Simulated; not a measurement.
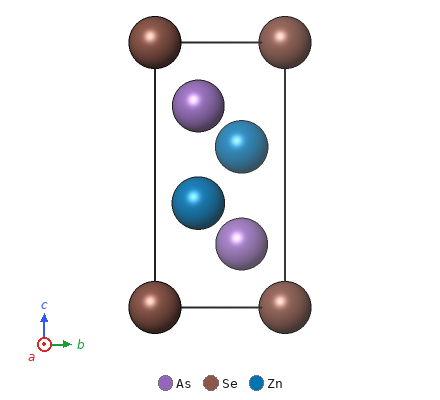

The structure, seen along [100]; the drawing may span several cells.

Structure (in its standard cell), the geometry relaxed with DFT, PAW plane waves, r2scan; the starting structure was generated, so it need not be a known form of this composition:

```cif
data_structure
_symmetry_space_group_name_H-M 'P-3m1'
_symmetry_Int_Tables_number 164
_cell_length_a 4.0188
_cell_length_b 4.0188
_cell_length_c 7.0897
_cell_angle_alpha 90.000
_cell_angle_beta 90.000
_cell_angle_gamma 120.000
_cell_volume 99.17
loop_
_atom_site_label
_atom_site_type_symbol
_atom_site_symmetry_multiplicity
_atom_site_Wyckoff_symbol
_atom_site_fract_x
_atom_site_fract_y
_atom_site_fract_z
_atom_site_occupancy
As1 As 2 d 0.33333 0.66667 0.23942 1
Se1 Se 1 a 0.00000 0.00000 0.00000 1
Zn1 Zn 2 d 0.33333 0.66667 0.60621 1
```

Q: What does the kinematic electron diffraction pattern along [100] look like at 200 kV (B = 0.5 Å²)?

A: The spots form a rectangular net whose two shortest vectors correspond to d = 7.09 Å and 3.48 Å, 90.0° apart. They are 0 0 1 (weak) and 0 1 0. The pattern has symmetry 2. Reflections such as 0 2 2, 0 3 -1, 0 3 1 are allowed by the space group alone, but for these atoms absent or too weak to see.

Strongest reflections with d > 1.07 Å, one of each family (|F|² from tabulated Gaussian fits of the electron scattering factors, times a small damping for the curvature of the Ewald sphere):

| hkl | d (Å) | I (strongest = 100) |
| --- | --- | --- |
| 0 1 2 | 2.483 | 100 |
| 0 1 -3 | 1.955 | 81 |
| 0 1 1 | 3.124 | 71 |
| 0 2 -2 | 1.562 | 40 |
| 0 2 3 | 1.401 | 38 |
| 0 3 0 | 1.160 | 35 |

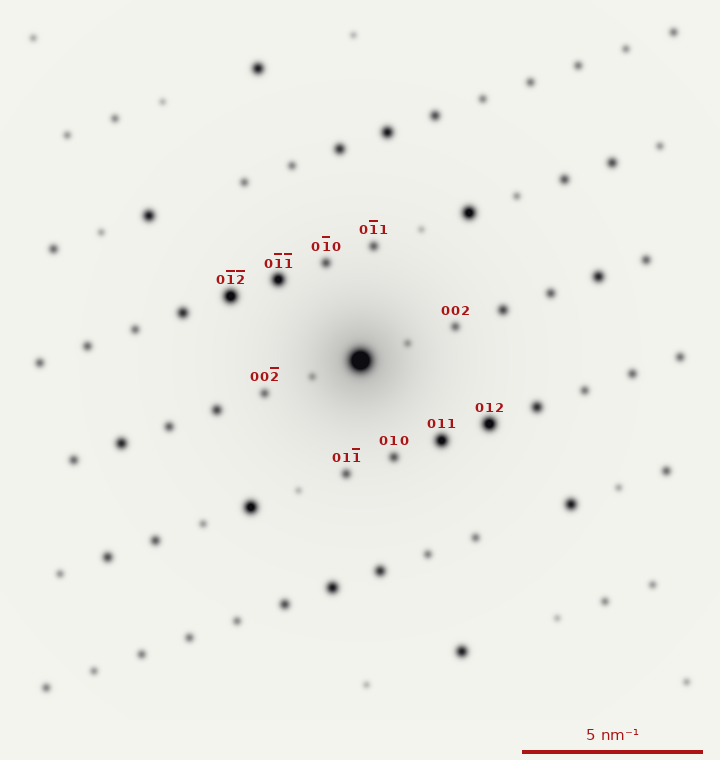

Calculated pattern, seen from the source side with [100] pointing towards the source.

Cost: the run behind this (5 atoms in its input) took 2 min (wall time) on 2 threads of Arm Neoverse V2. Launch command: `dft run input.yaml --threads 2 --pin off --max-ram 3584MiB --backend cpu --events-out ev --progress --plain --runs-dir out`. The host was shared, and the program was a development build.
